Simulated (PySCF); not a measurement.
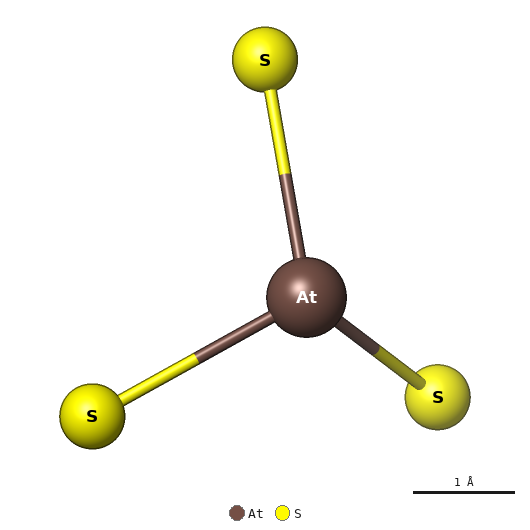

Figure made from data computed with PySCF.

The picture shows a molecular structure as a ball-and-stick model. Every bond is drawn as one stick, whatever its order.

Charge −1, singlet.

Which formula does it have?

S3At(-), 4 atoms: 3 sulfur and 1 astatine.

What is the point group of this geometry?

C3v.

How many bonds of each kind are drawn?

3 At–S. Sticks follow a distance rule.

Cost: the PySCF run behind this (4 atoms in its input) took 38 s of wall time on 2 threads of Arm Neoverse V2. The host was shared with other jobs.
